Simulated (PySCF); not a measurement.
## Geometry relaxation, with input and output: MgHCl

MgHCl, computed with RKS PBE0-D4/def2-TZVP, density fitting (PySCF 2.14.0).

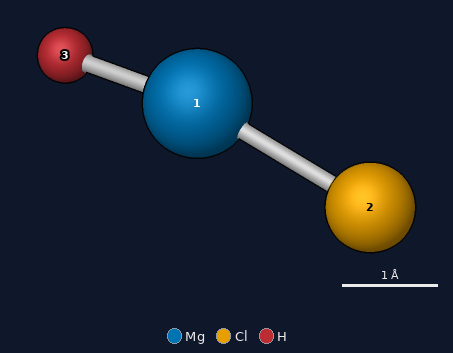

Fig. 1: The input geometry (ball-and-stick view, seen at an oblique angle; atoms are numbered from 1 in the order of the input). Sticks mark near contacts. Bond lengths as drawn: Cl–Mg 2.21 Å and H–Mg 1.70 Å.

**Input**
```python
import json, numpy as np
from pyscf import gto, scf, dft, mp, cc
EV, BOHR = 27.211386245988, 0.529177210903
mol = gto.M(atom="""
Mg -0.678308 -0.649035 -0.515819
Cl -2.004694 0.699584 -1.651895
H 0.042101 -2.034357 0.151052
""", basis="def2-tzvp", charge=0, spin=0, max_memory=7225, verbose=0)
def mean_field(mol, dm=None):
    mf = dft.RKS(mol, xc="pbe0").density_fit()
    mf.conv_tol = 1e-9; mf.grids.level = 4
    mf.kernel(dm0=dm)
    if not mf.converged: mf = mf.newton().run(mf.mo_coeff, mf.mo_occ)
    assert mf.converged
    return mf
def d4(mol):
    from pyscf.dispersion.dftd4 import DFTD4Dispersion
    real = gto.M(atom=[(mol.atom_pure_symbol(i), mol.atom_coord(i)) for i in range(3)], unit='B', charge=mol.charge, spin=None, basis='def2-svp', verbose=0)
    r = DFTD4Dispersion(real, xc="pbe0", atm=True).get_dispersion(grad=True); return r["energy"], r["gradient"]
def energy_and_gradient(mol, dm=None):
    mf = mean_field(mol, dm); e, g = d4(mol)
    return mf, (mf.e_tot + e) * EV, (mf.nuc_grad_method().kernel()[:3] + g) * EV / BOHR
out = {}
# rational-function steps on a BFGS-updated Hessian; the first Hessian (eV/A^2) comes from GFN2-xTB
H = np.load("h0.npy"); x = mol.atom_coords(unit="A").ravel(); dm = old = None; trust = 0.2; steps = []
for it in range(90):
    mol.set_geom_(x.reshape(-1, 3), unit="A"); mf, e, g = energy_and_gradient(mol, dm); g = g.ravel(); dm = mf.make_rdm1()
    print(f"relax step {it + 1}: E = {e:.6f} eV, largest force component {abs(g).max():.4f} eV/A", flush=True); steps.append([e, x.reshape(-1, 3).tolist(), (-g).reshape(-1, 3).tolist()])
    if abs(g).max() < 0.008: out['converged'] = True; break
    if old is not None:
        s, z = x - old[0], g - old[1]
        if s @ z > 1e-8: H = H + np.outer(z, z) / (s @ z) - np.outer(H @ s, H @ s) / (s @ H @ s)
        trust = max(0.03, trust / 2) if e > old[2] + 1e-4 else min(0.35, trust * 1.3)
    w, V = np.linalg.eigh(H); w = np.maximum(abs(w), 0.08); f = V.T @ g; M = np.diag(np.append(w, 0.0)); M[-1, :-1] = M[:-1, -1] = f
    dx = V @ (-f / (w - np.linalg.eigvalsh(M)[0])); big = np.linalg.norm(dx.reshape(-1, 3), axis=1).max(); dx *= min(1, trust / big)
    old = (x, g, e); x = x + dx
out.update(energy=e, forces=steps[-1][2], positions=steps[-1][1], steps=steps)
out['s2'] = mf.spin_square()[0]; out['nelec'] = mol.nelec
print(f"Total energy {out['energy']:.6f} eV, <S^2> {out['s2']:.4f}")
json.dump(out, open("out.json", "w"), default=float)
```

Hardware: 4 threads of Oxide Virtual Turin-like, 27 GiB of memory available, shared host.

Launch command:
```bash
OMP_NUM_THREADS=4 python run.py
```

**Log**
```
relax step 1: E = -17978.254582 eV, largest force component 0.2479 eV/A
relax step 2: E = -17978.296363 eV, largest force component 0.0569 eV/A
relax step 3: E = -17978.293621 eV, largest force component 0.2667 eV/A
relax step 4: E = -17978.296611 eV, largest force component 0.0145 eV/A
relax step 5: E = -17978.293346 eV, largest force component 0.0821 eV/A
relax step 6: E = -17978.296314 eV, largest force component 0.0410 eV/A
relax step 7: E = -17978.293632 eV, largest force component 0.1295 eV/A
relax step 8: E = -17978.296673 eV, largest force component 0.0013 eV/A
```

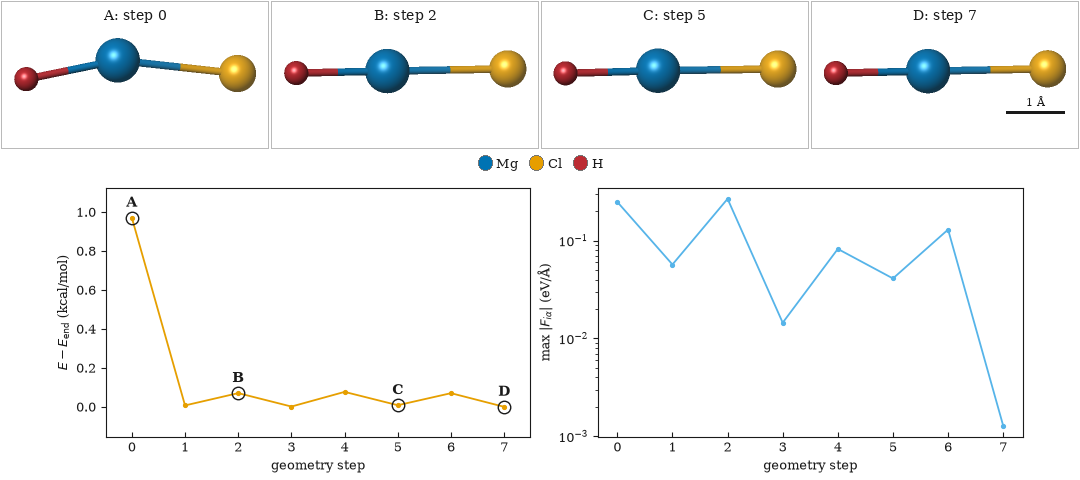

Fig. 2: Frames of the relaxation (ball-and-stick view, seen at a tilt) above the curves, on which the letters mark them (the first geometry is step 0 here and step 1 in the log).

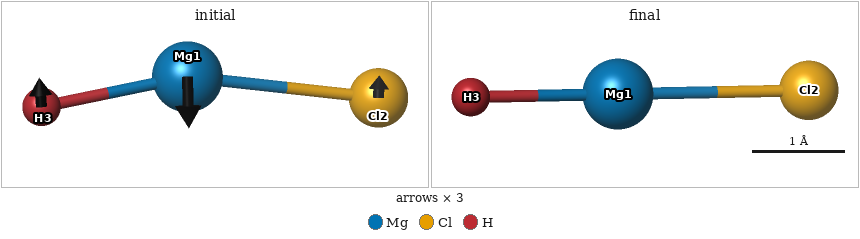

Fig. 3: Before (left) and after (right) the relaxation, at one scale (ball-and-stick view, seen at a tilt). The black arrows give the displacements, magnified 3 times. The energy falls by 0.97 kcal/mol in 7 geometry steps. The largest force component goes from 0.25 to 0.0013 eV/Å. Mg1 moves most after the best rigid fit: 0.19 Å. By element the largest moves are Mg 0.19 Å, H 0.11 Å, Cl 0.08 Å. Among the contacts that change: Mg1–Cl2 2.207 → 2.188 Å, Mg1–H3 1.698 → 1.686 Å. Among the angles that change: Cl2–Mg1–H3 162.9° → 179.9°. (Atoms are counted from 1 in the order of the input.)

```
Total energy -17978.296673 eV, <S^2> 0.0000
```

**Trajectory as extended XYZ (Å, eV, eV/Å), 8 frames, from step=1 to step=8**
```
3
Properties=species:S:1:pos:R:3:forces:R:3 step=1 energy=-17978.25458
Mg   -0.6783   -0.6490   -0.5158   -0.2479  -0.1443  -0.1821
Cl   -2.0047    0.6996   -1.6519    0.1921  -0.0381   0.1524
H     0.0421   -2.0344    0.1511    0.0557   0.1824   0.0295
3
Properties=species:S:1:pos:R:3:forces:R:3 step=2 energy=-17978.29636
Mg   -0.7989   -0.7843   -0.5994    0.0569  -0.0518   0.0481
Cl   -1.9552    0.7627   -1.6189   -0.0269   0.0259  -0.0229
H     0.1130   -1.9620    0.2010   -0.0301   0.0260  -0.0253
3
Properties=species:S:1:pos:R:3:forces:R:3 step=3 energy=-17978.29362
Mg   -0.7902   -0.7928   -0.5938   -0.1835   0.2667  -0.1612
Cl   -1.9115    0.8193   -1.5891    0.0834  -0.1207   0.0725
H     0.0599   -2.0089    0.1649    0.1005  -0.1458   0.0885
3
Properties=species:S:1:pos:R:3:forces:R:3 step=4 energy=-17978.29661
Mg   -0.7923   -0.7774   -0.5913   -0.0023   0.0004  -0.0074
Cl   -1.9447    0.7724   -1.6156   -0.0096   0.0142  -0.0062
H     0.0959   -1.9768    0.1882    0.0119  -0.0145   0.0136
3
Properties=species:S:1:pos:R:3:forces:R:3 step=5 energy=-17978.29335
Mg   -0.7632   -0.7833   -0.6378   -0.0283  -0.0156   0.0821
Cl   -1.9622    0.7776   -1.6004    0.0425  -0.0345  -0.0080
H     0.0840   -1.9745    0.2189   -0.0145   0.0502  -0.0743
3
Properties=species:S:1:pos:R:3:forces:R:3 step=6 energy=-17978.29631
Mg   -0.8001   -0.7816   -0.5919    0.0108   0.0057  -0.0062
Cl   -1.9439    0.7814   -1.6182    0.0241  -0.0410   0.0279
H     0.1022   -1.9795    0.1904   -0.0348   0.0355  -0.0218
3
Properties=species:S:1:pos:R:3:forces:R:3 step=7 energy=-17978.29363
Mg   -0.7801   -0.7678   -0.5902   -0.0182  -0.0073  -0.0097
Cl   -1.9462    0.7560   -1.6123   -0.0864   0.1295  -0.0790
H     0.0854   -1.9671    0.1822    0.1044  -0.1221   0.0887
3
Properties=species:S:1:pos:R:3:forces:R:3 step=8 energy=-17978.29667
Mg   -0.7918   -0.7774   -0.5955   -0.0005  -0.0013   0.0001
Cl   -1.9468    0.7751   -1.6159    0.0004   0.0004   0.0000
H     0.0969   -1.9754    0.1906    0.0001   0.0010  -0.0002
```

**Key numbers**

```csv
quantity,value
outcome,converged
total energy,−17978.2967 eV
largest force (length of the vector) at the end,0.001 eV/Å
wall time,14 s (CPU time 48 s)
peak memory,0.76 GiB
```
